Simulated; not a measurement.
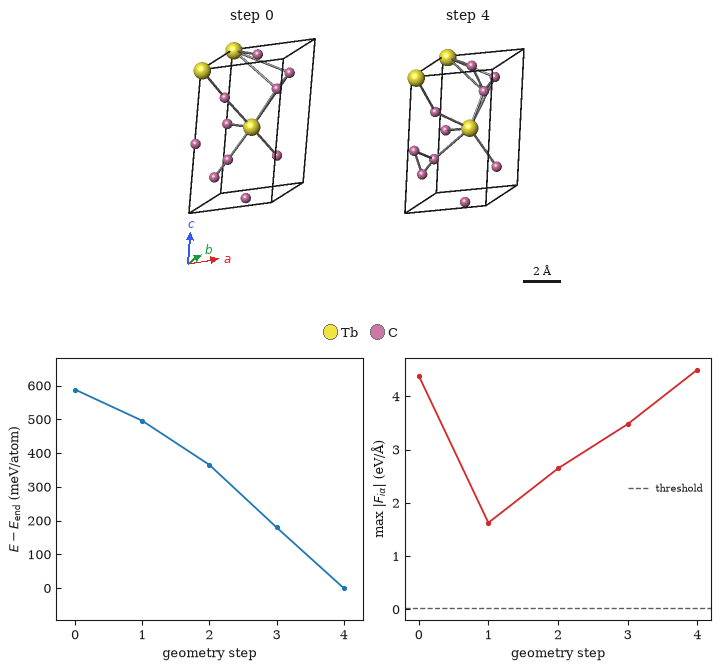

First and last geometry of a relaxation of solid TbC4 (a generated structure, set up in P1) (coarse preliminary run), with the history of the run. The picture is a ball-and-stick view of the cell of the calculation, reduced to other axes, seen slightly off an axis. Lengths and directions refer to the drawn axes.

Level of theory: DFT PBE, scalar-relativistic, plane waves, PAW; 4f electrons in the core of a trivalent norm-conserving potential. Set-up: plane-wave cutoff 690 eV; k-point mesh 6 × 6 × 4; occupations gaussian; smearing width 0.2 eV; no spin polarisation; cell and atoms relaxed; force threshold 0.025 eV/Å; at most 60 steps.

> Did the run converge, and what did it change?

The run was cut off at its time limit before the relaxation converged, so the last structure is only a point on the way. After 4 geometry steps the energy has fallen by 588 meV per atom. Largest force component: 4.4 eV/Å at the start, 4.5 eV/Å at the end. The pressure goes from 4.52 to −2.34 GPa. The largest move relative to the cell is that of a C atom, 0.65 Å roughly along [3 −2 −1]. Largest moves by element: C 0.65 Å, Tb 0.41 Å. The volume changes by +0.7 %, with a 4.511 → 4.414 Å (−2.2 %), b 4.626 → 4.970 Å (+7.4 %), c 7.802 → 7.375 Å (−5.5 %), α 77.1° → 76.9°, β 77.9° → 81.8°, γ 62.5° → 63.3°. Near-neighbour distances that change, for instance: C–Tb 3.817 → 2.891 Å, C–C 2.303 → 1.412 Å, C–C 2.340 → 1.584 Å, C–C 2.431 → 1.723 Å. New bonds form, among them: C–C (2.30 → 1.41 Å), C–Tb (3.82 → 2.89 Å). Among the angles between lasting bonds that change: Tb–C–Tb 177.1° → 145.7°, Tb–C–C 169.9° → 138.5°, Tb–C–Tb 176.3° → 148.5°. The space group stays P1 (No. 1). Cost: 9.6 min on 1 thread of Arm Neoverse V1, with other jobs on the host, peak memory 0.89 GiB.

| step | E − E(0), meV/atom | largest force component, eV/Å | pressure, GPa | volume, Å³/atom |
| --- | --- | --- | --- | --- |
| 0 | 0.00 | 4.3890 | 4.52 | 13.966 |
| 1 | -92.37 | 1.6269 | -0.52 | 14.289 |
| 2 | -223.14 | 2.6473 | -2.54 | 14.383 |
| 3 | -408.43 | 3.4791 | -3.19 | 14.239 |
| 4 | -588.44 | 4.5019 | -2.34 | 14.064 |
